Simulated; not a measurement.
CH₄F₂O₂SW

```json
{"atom": "C", "x (Å)": "1.0917", "y (Å)": "-1.5604", "z (Å)": "-0.6801"}
{"atom": "F", "x (Å)": "-0.2387", "y (Å)": "2.0079", "z (Å)": "-1.2543"}
{"atom": "F", "x (Å)": "-1.9156", "y (Å)": "1.8038", "z (Å)": "0.6321"}
{"atom": "O", "x (Å)": "0.9183", "y (Å)": "-0.2219", "z (Å)": "-0.3390"}
{"atom": "O", "x (Å)": "-1.0209", "y (Å)": "-0.4303", "z (Å)": "1.2350"}
{"atom": "S", "x (Å)": "0.9841", "y (Å)": "2.0994", "z (Å)": "1.7533"}
{"atom": "W", "x (Å)": "-0.2129", "y (Å)": "1.0517", "z (Å)": "0.3536"}
{"atom": "H", "x (Å)": "0.9180", "y (Å)": "-1.7030", "z (Å)": "-1.7585"}
{"atom": "H", "x (Å)": "2.1201", "y (Å)": "-1.8671", "z (Å)": "-0.4350"}
{"atom": "H", "x (Å)": "0.3763", "y (Å)": "-2.1738", "z (Å)": "-0.1062"}
{"atom": "H", "x (Å)": "-1.8678", "y (Å)": "-0.2792", "z (Å)": "1.6742"}
```

Geometry: PBE0-D4/def2-SVP; core potentials replace the inner electrons of W.

Method: isolated molecule in a Gaussian basis; Kohn-Sham density functional theory, functional PBE0.

What will maps of the electron density and electron localisation function show?

Answer. W–F (1.87 Å): ρ is about 1.1 e/Å³ halfway; the ELF peaks at about 0.80 in the valence shell of F, 0.5 Å from its nucleus, and drops to about 0.25 between the two atoms.
W–S (2.12 Å): the density is about 1.1 e/Å³ at the midpoint; the ELF peaks at about 0.75 in the valence shell of S, 0.8 Å from its nucleus, and is about 0.50 at the midpoint.
W–O (1.90 Å): the density is about 1.1 e/Å³ at the midpoint; the ELF peaks at about 0.85 in the valence shell of O, 0.5 Å from its nucleus, and drops to about 0.30 between the two atoms.

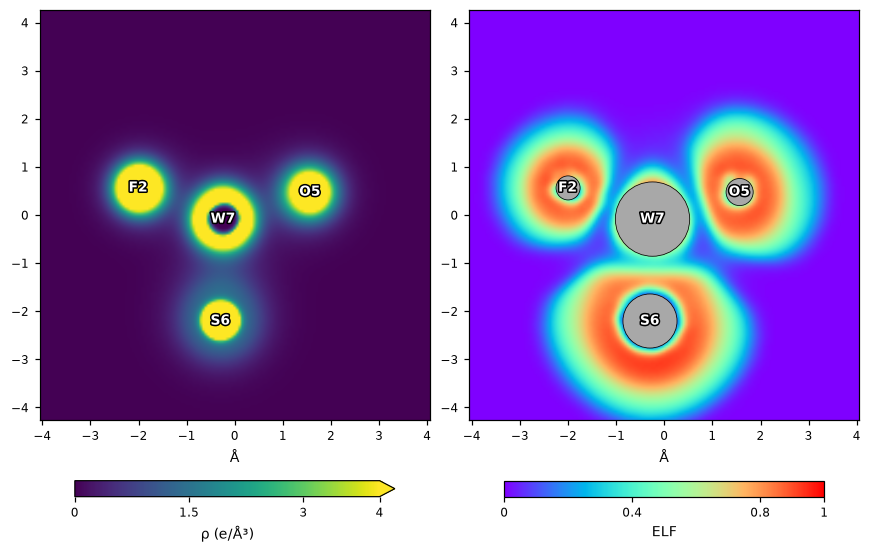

Computed electron density and electron localisation function on the plane of atoms F2, W7 and S6, in this order. Grey discs cover the atomic cores in the ELF map. 

Run time: the run behind this (11 atoms in its input) took 13 s (wall time) on 2 threads of Arm Neoverse V2. Command: `dft run input.yaml --threads 2 --pin off --max-ram 6090MiB --events-out events.jsonl --progress --plain --runs-dir runs`. The host was shared, and the program was a development build.
